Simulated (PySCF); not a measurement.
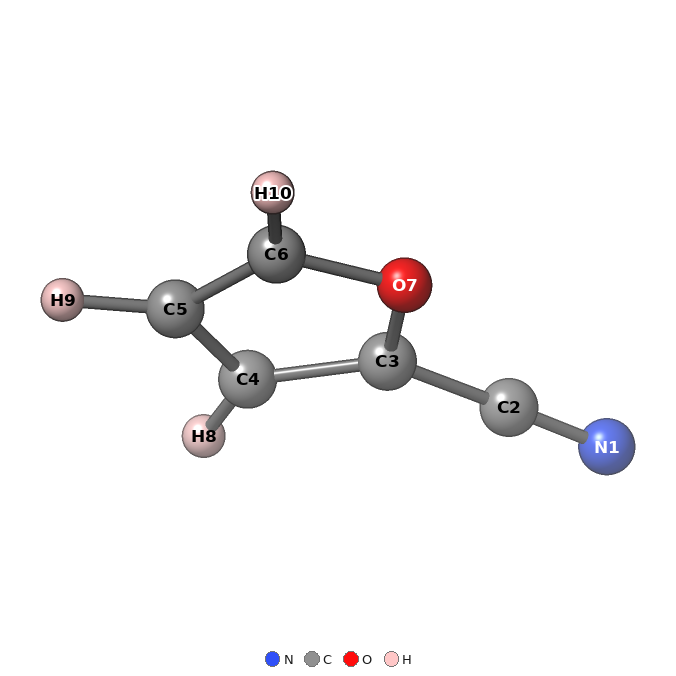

Atoms fade into the background with distance from the viewer. The computed structure is the end point of a PBE0-D3(BJ)/def2-SVP optimisation. No frequency run is at hand to confirm it as a minimum.

**How is the 5-membered ring C3–C4–C5–C6–O7 puckered?**

It is planar. The Cremer–Pople amplitude Q is 0.00 Å.

**Give the torsion angles round the ring, beginning with the bond from its second to its third atom.**

0°, 0°, 0°, 0°, 0°.

Cost: the PBE0-D3(BJ)/def2-SVP geometry optimisation behind this (10 atoms in its input) took 41 s of wall time on one thread (processor not recorded).
